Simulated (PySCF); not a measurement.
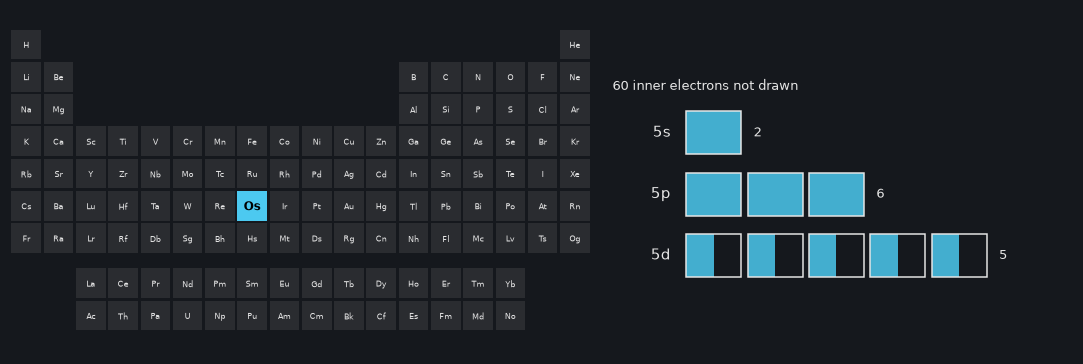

**Figure 1.** Left, the place of osmium in the periodic table; right, the outer shells of the nominal configuration: a box for each of the 2l + 1 orbitals, shaded by the share of the shell that is filled, with the electron count at the right.

Atomic calculation, with input and output: Os³⁺

System: Os³⁺, configuration 1s2 2s2 2p6 3s2 3p6 3d10 4s2 4p6 4d10 4f14 5s2 5p6 5d5, multiplicity 6.
Method: unrestricted PBE, x2c-TZVPPall, spin-free X2C-1e, Gaussian nucleus (PySCF).

Input file:
```python
from pyscf import gto, scf, dft, mp, cc
import basis_set_exchange as bse
mol = gto.M(atom="Os 0 0 0", charge=3, spin=5, symmetry="D2h",
            basis=gto.basis.parse(bse.get_basis("x2c-TZVPPall", elements=["Os"], fmt="nwchem")),
            nucmod="G")
mf = dft.UKS(mol, xc="PBE").sfx2c1e()
mf.irrep_nelec = {'Ag': (11, 9), 'B1g': (3, 2), 'B2g': (3, 2), 'B3g': (3, 2), 'Au': (1, 1), 'B1u': (6, 6), 'B2u': (6, 6), 'B3u': (6, 6)}
mf.kernel()
```

The script is an equivalent of what the driver set up; the driver started from orbitals of its own, so the log can be shorter than this script's would be, and it computed the properties (radii, ⟨L²⟩, response) afterwards. It held the occupations shell by shell, which the script's counts by irreducible representation don't always enforce.

Output (extracts):
```
damping factor = 0
level_shift factor = 0
DIIS = <class 'pyscf.scf.diis.CDIIS'>
diis_start_cycle = 1
diis_space = 10
diis_damp = 0
SCF conv_tol = 1e-09
SCF conv_tol_grad = None
number electrons alpha = 39  beta = 34
XC functionals = PBE
    J. P. Perdew, K. Burke, and M. Ernzerhof.,  Phys. Rev. Lett. 77, 3865 (1996)
    J. P. Perdew, K. Burke, and M. Ernzerhof.,  Phys. Rev. Lett. 78, 1396 (1997)
    J. P. Perdew, K. Burke, and M. Ernzerhof.,  Phys. Rev. Lett. 77, 3865 (1996)
    J. P. Perdew, K. Burke, and M. Ernzerhof.,  Phys. Rev. Lett. 78, 1396 (1997)
cycle= 1 E= -17253.4963049754  delta_E= -0.0284  |g|= 0.287  |ddm|= 0.328
cycle= 2 E= -17253.4952931789  delta_E= 0.00101  |g|= 0.294  |ddm|= 0.201
cycle= 3 E= -17253.5020026596  delta_E= -0.00671  |g|= 0.00793  |ddm|= 0.114
cycle= 4 E= -17253.5020134376  delta_E= -1.08e-05  |g|= 0.000222  |ddm|= 0.00549
cycle= 5 E= -17253.5020134446  delta_E= -6.97e-09  |g|= 7.74e-06  |ddm|= 0.000127
cycle= 6 E= -17253.5020134446  delta_E= -1.82e-11  |g|= 1.63e-07  |ddm|= 2.88e-06
converged SCF energy = -17253.5020134446  <S^2> = 8.7512453  2S+1 = 6.0004151
```

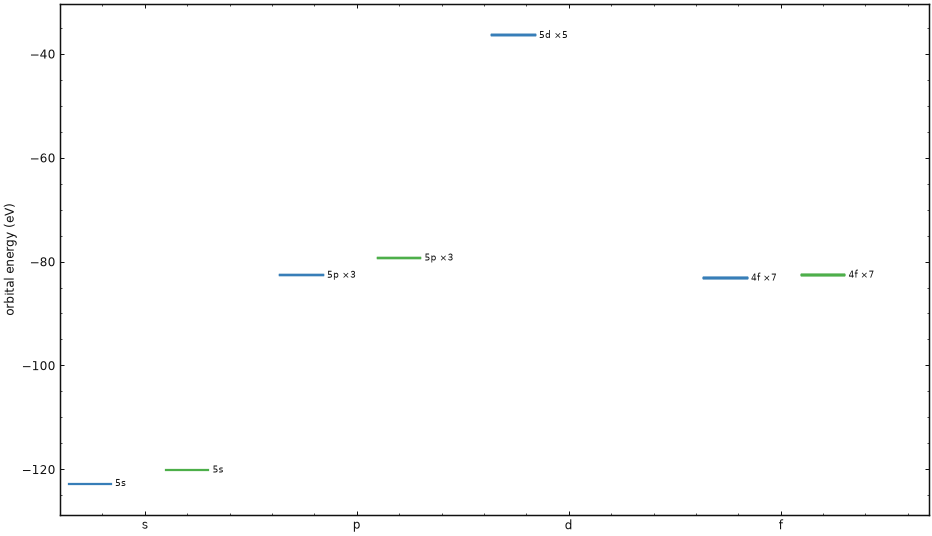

**Figure 2.** Orbital energies of the mean field, from the top down to −122.7 eV, by angular momentum, α spin at the left of each column and β at the right; ×n counts the orbitals under one label. The highest filled orbital is 5d α at −36.4 eV, the lowest empty one d β at −32.5 eV.

Summary:

| quantity | value |
| --- | --- |
| outcome | converged |
| total energy | −17253.5020 hartree |
| ⟨S²⟩ | 8.751 |
| SCF iterations | 6 |
| hardware | 1 CPU thread, shared host |
| CPU time | 6 s (integrals apart) |
